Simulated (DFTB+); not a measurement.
**Energy and gradient calculation of C₃H₉NSi**

- system: C₃H₉NSi
- method: GFN2-xTB, R-SCC, dispersion built in (DFTB+ 25.1)

The geometry comes from this level: GFN2-xTB.

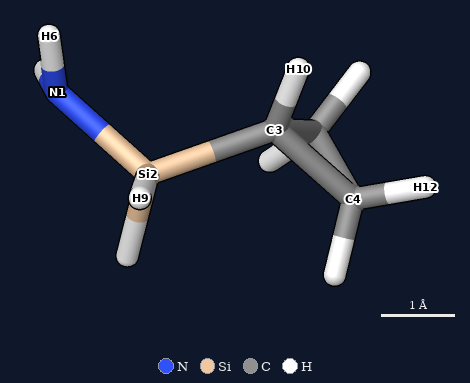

Figure 1. The input geometry (stick view, seen at a tilt; atoms are numbered from 1 in the order of the input). Bond lengths as drawn: C–C 1.49 to 1.50 Å, C–H 1.08 to 1.09 Å, C–Si 1.89 Å, H–N 1.01 Å, H–Si 1.46 Å and N–Si 1.73 Å.

Input file (dftb_in.hsd):
```
Geometry = GenFormat {
  14 C
  N Si C H
     1  1     -1.317830     -0.488220      2.085590
     2  2     -0.120790     -0.955820      0.933310
     3  3      0.582730      0.444220     -0.125270
     4  3      1.122840      0.164170     -1.499510
     5  3     -0.154480      0.919550     -1.347440
     6  4     -1.031580      0.035310      2.897060
     7  4     -2.199300     -0.132000      1.751410
     8  4     -0.797910     -1.913550      0.057120
     9  4      0.962530     -1.547300      1.720450
    10  4      1.110190      1.225430      0.413880
    11  4      1.073950     -0.849360     -1.869220
    12  4      2.001600      0.699650     -1.828640
    13  4     -1.074310      0.421100     -1.616990
    14  4     -0.157660      1.976820     -1.571750
}
Hamiltonian = xTB {
  Method = "GFN2-xTB"
  Filling = Fermi {
    Temperature [K] = 300
  }
}
Analysis {
  PrintForces = Yes
}
Options {
  WriteResultsTag = Yes
}
InputVersion = 25.1
```

Run on 1 thread of Intel Xeon @ 2.50GHz (Skylake/Cascade Lake), 32 GiB of memory available, shared host.

Command:
```bash
dftb+ > output.log
```

The program's output:
```
|  DFTB+ development version (commit: a23bfb2)

Reading input file 'dftb_in.hsd'
Parser version: 14

--------------------------------------------------------------------------------

Processed input in HSD format written to 'dftb_pin.hsd'

Starting initialization...
--------------------------------------------------------------------------------
OpenMP threads:              1
Chosen random seed:          440683851
Current stacksize:           unlimited
Mode:                        Static calculation
Self consistent charges:     Yes
SCC-tolerance:                 0.100000E-04
Max. scc iterations:                    100
Shell resolved Hubbard:      Yes
Spin polarisation:           No
Nr. of up electrons:            15.000000
Nr. of down electrons:          15.000000
Periodic boundaries:         No
Electronic solver:           Relatively robust
Mixer:                       Broyden mixer
Mixing parameter:                  0.200000
Nr. of chrg. vec. in memory:            100
Max. SCC-cycles:                        100
tblite library version:      0.3.0
-> parametrization:          GFN2-xTB
-> repulsion:                Yes
-> dispersion:               Yes
-> halogen bonding:          No
-> electrostatics:           Yes
   -> isotropic:             Yes
   -> anisotropic:           Yes
   -> third-order:           Yes
Electronic temperature:              0.950045E-03 H      0.258520E-01 eV
Initial charges:             Set automatically (system chrg:   0.000E+00)
Included shells:             N:  s, p
                            Si:  s, p, d
                             C:  s, p
                             H:  s
Extra options:
                             Mulliken analysis
                             Force calculation
Force type                   original

--------------------------------------------------------------------------------

***  Geometry step: 0

 iSCC Total electronic   Diff electronic      SCC error
    1   -0.15703244E+02    0.00000000E+00    0.11917775E+01
    2   -0.15837076E+02   -0.15703244E+02    0.70960271E+00
    3   -0.15862841E+02   -0.13383174E+00    0.27254450E+00
    4   -0.15863787E+02   -0.25765117E-01    0.20380380E+00
    5   -0.15857730E+02   -0.94608786E-03    0.13849935E+00
    6   -0.15860943E+02    0.60567826E-02    0.42047800E-01
    7   -0.15859972E+02   -0.32128846E-02    0.29059389E-01
    8   -0.15860038E+02    0.97156793E-03    0.42484058E-02
    9   -0.15860201E+02   -0.66217336E-04    0.58309746E-02
   10   -0.15860297E+02   -0.16332902E-03    0.30027348E-02
   11   -0.15860329E+02   -0.96034662E-04    0.64372451E-03
   12   -0.15860327E+02   -0.31910652E-04    0.13255813E-02
   13   -0.15860324E+02    0.26283786E-05    0.23929505E-03
   14   -0.15860322E+02    0.29506656E-05    0.11061832E-03
   15   -0.15860322E+02    0.11641571E-05    0.60557217E-04
   16   -0.15860323E+02   -0.36877925E-07    0.10785159E-04
   17   -0.15860323E+02   -0.11474129E-06    0.40504321E-05

Total Energy:                      -15.6441759543 H         -425.6997 eV
Extrapolated to 0K:                -15.6441759543 H         -425.6997 eV
Total Mermin free energy:          -15.6441759543 H         -425.6997 eV
Force related energy:              -15.6441759543 H         -425.6997 eV

--------------------------------------------------------------------------------
--------------------------------------------------------------------------------
SCC                                    +       0.02 ( 80.5%)       0.02 ( 81.5%)
--------------------------------------------------------------------------------
Missing                                +       0.00 ( 19.5%)       0.01 ( 18.5%)
Total                                  =       0.03 (100.0%)       0.03 (100.0%)
--------------------------------------------------------------------------------
```

File detailed.out:
```
Fermi distribution function

Calculation with static geometry

********************************************************************************
 iSCC Total electronic   Diff electronic      SCC error
   17   -0.15860323E+02   -0.11474129E-06    0.40504321E-05
********************************************************************************

 Total charge:     0.00000000

 Atomic gross charges (e)
 Atom           Charge
    1      -0.41811425
    2       0.47063803
    3      -0.12879664
    4      -0.06232237
    5      -0.06135432
    6       0.14835823
    7       0.15215775
    8      -0.09490805
    9      -0.09820269
   10       0.01080766
   11       0.01734556
   12       0.02368080
   13       0.01842359
   14       0.02228669

Nr. of electrons (up):     30.00000000
Atom populations (up)
 Atom       Population
    1       5.41811425
    2       3.52936197
    3       4.12879664
    4       4.06232237
    5       4.06135432
    6       0.85164177
    7       0.84784225
    8       1.09490805
    9       1.09820269
   10       0.98919234
   11       0.98265444
   12       0.97631920
   13       0.98157641
   14       0.97771331

l-shell populations (up)
 Atom Sh.   l       Population
    1   1   0       1.33319598
    1   2   1       4.08491826
    2   1   0       1.36714048
    2   2   1       1.84773335
    2   3   2       0.31448814
    3   1   0       1.07666493
    3   2   1       3.05213171
    4   1   0       1.02272140
    4   2   1       3.03960097
    5   1   0       1.02230335
    5   2   1       3.03905097
    6   1   0       0.85164177
    7   1   0       0.84784225
    8   1   0       1.09490805
    9   1   0       1.09820269
   10   1   0       0.98919234
   11   1   0       0.98265444
   12   1   0       0.97631920
   13   1   0       0.98157641
   14   1   0       0.97771331

Orbital populations (up)
 Atom Sh.   l   m       Population  Label
    1   1   0   0       1.33319598  s
    1   2   1  -1       1.58244494  p_y
    1   2   1   0       1.27735416  p_z
    1   2   1   1       1.22511917  p_x
    2   1   0   0       1.36714048  s
    2   2   1  -1       0.64287423  p_y
    2   2   1   0       0.60249682  p_z
    2   2   1   1       0.60236230  p_x
    2   3   2  -2       0.00489127  d_xy
    2   3   2  -1       0.11182442  d_yz
    2   3   2   0       0.08711262  d_z2
    2   3   2   1       0.03383514  d_xz
    2   3   2   2       0.07682469  d_x2-y2
    3   1   0   0       1.07666493  s
    3   2   1  -1       1.07081381  p_y
    3   2   1   0       0.88097086  p_z
    3   2   1   1       1.10034703  p_x
    4   1   0   0       1.02272140  s
    4   2   1  -1       0.99957230  p_y
    4   2   1   0       1.06190295  p_z
    4   2   1   1       0.97812572  p_x
    5   1   0   0       1.02230335  s
    5   2   1  -1       0.98249356  p_y
    5   2   1   0       1.10967273  p_z
    5   2   1   1       0.94688468  p_x
    6   1   0   0       0.85164177  s
    7   1   0   0       0.84784225  s
    8   1   0   0       1.09490805  s
    9   1   0   0       1.09820269  s
   10   1   0   0       0.98919234  s
   11   1   0   0       0.98265444  s
   12   1   0   0       0.97631920  s
   13   1   0   0       0.98157641  s
   14   1   0   0       0.97771331  s

Fermi level:                        -0.2671231558 H           -7.2688 eV
Band energy:                       -14.8420254566 H         -403.8721 eV
TS:                                  0.0000000000 H            0.0000 eV
Band free energy (E-TS):           -14.8420254566 H         -403.8721 eV
Extrapolated E(0K):                -14.8420254566 H         -403.8721 eV
Input / Output electrons (q):     30.0000000000     30.0000000000

Energy H0:                         -15.9022327155 H         -432.7218 eV
Energy SCC:                          0.0419101612 H            1.1404 eV
Total Electronic energy:           -15.8603225542 H         -431.5813 eV
Repulsive energy:                    0.2241689406 H            6.0999 eV
Total energy:                      -15.6441759543 H         -425.6997 eV
Extrapolated to 0:                 -15.6441759543 H         -425.6997 eV
Total Mermin free energy:          -15.6441759543 H         -425.6997 eV
Force related energy:              -15.6441759543 H         -425.6997 eV

Non-constrained calculation

SCC converged

Total Forces
    1     -0.000048018519      0.000204785047      0.000077076970
    2     -0.000118093677      0.000021002579      0.000057684340
    3     -0.000029124537      0.000047829775     -0.000067440014
    4      0.000004864833      0.000007903550     -0.000037952259
    5      0.000048822440     -0.000029384839      0.000036039020
    6     -0.000062230323     -0.000169777392     -0.000133531890
    7      0.000207682295     -0.000020568074      0.000057430679
    8     -0.000014478459     -0.000010588185     -0.000007515740
    9      0.000040534208     -0.000042734642      0.000005249135
   10     -0.000027519338     -0.000003624138      0.000006453838
   11      0.000016103662      0.000018359879      0.000027847143
   12      0.000015216648      0.000015812949      0.000026181373
   13     -0.000014612836     -0.000014855007     -0.000036583600
   14     -0.000019146395     -0.000024161500     -0.000010938994

Maximal derivative component:        0.207682E-03 au

Dipole moment:   -0.13671410    0.49750781    0.08605211 au
Dipole moment:   -0.34749262    1.26453882    0.21872268 Debye
```

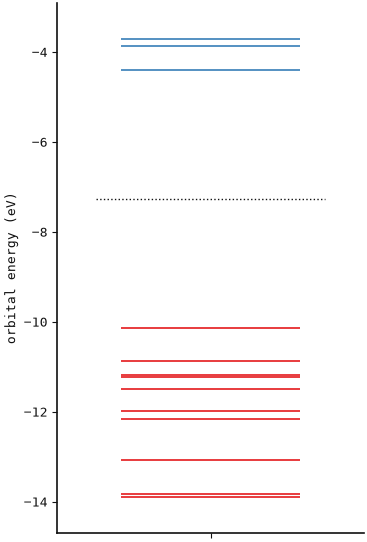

Figure 2. Orbital energies near the frontier; the dotted line parts filled from empty levels, and levels within 0.02 eV of each other stand side by side. Highest filled −10.13 eV, lowest empty −4.40 eV, 5.73 eV apart.

Results in brief:

| quantity | value |
| --- | --- |
| outcome | converged |
| total energy | −15.644176 hartree |
| basis functions | 34 |
| largest force | 0.012 eV/Å |
| HOMO | −10.13 eV |
| LUMO | −4.40 eV |
| dipole moment | 1.33 D |
| peak memory | 0.073 GiB |

Remarks:

Settings chosen away from the usual ones: electronic_temperature.

Timing: the DFTB+ run behind this (14 atoms in its input) needed 0.08 s on one thread of Intel Xeon Platinum 8259CL (Skylake/Cascade Lake). The machine was shared with other jobs.
